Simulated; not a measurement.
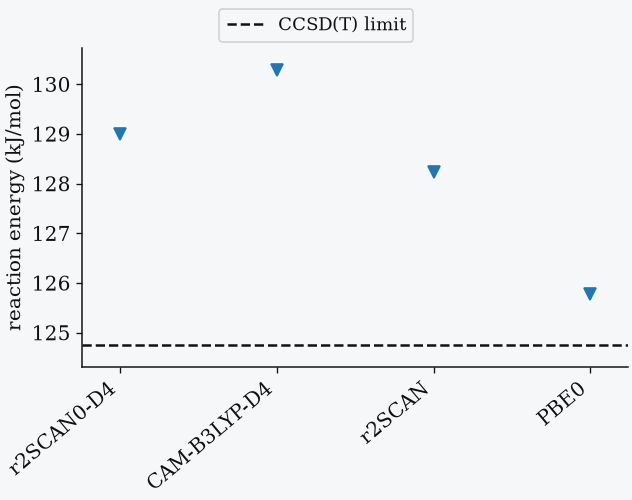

Electronic reaction energy of BSiNH₆O (OBN[SiH3]) + C₃H₈ (CCC) → C₃H₉BO (CC(C)BO) + SiNH₅ (N[SiH3]) (SMILES in brackets) at several levels (functionals in def2-TZVPP unless a basis is named), isolated molecules at PBE0-D4 triple-zeta geometries, minima by their frequencies, no zero-point or thermal terms. The line is frozen-core CCSD(T) at the basis limit (MP2 extrapolated from triple and quadruple zeta, plus CCSD(T) less MP2 in a smaller set). No dispersion term is added to r2SCAN and PBE0.

Q: What do zero-point energy and temperature add?

A: Zero-point change −5.2 kJ/mol; at 298.15 K and 1 bar the CCSD(T) limit plus thermal terms gives an enthalpy of reaction of 121.1 and a free energy of 116.2 kJ/mol (harmonic PBE0-D4 modes, ideal gas).

Q: Which level comes closest to the line (CCSD(T) limit), and which misses most?

A: Closest PBE0 (125.8 kJ/mol), against 124.7 kJ/mol; farthest CAM-B3LYP-D4 (130.3 kJ/mol).

Note: one conformer of each flexible molecule.
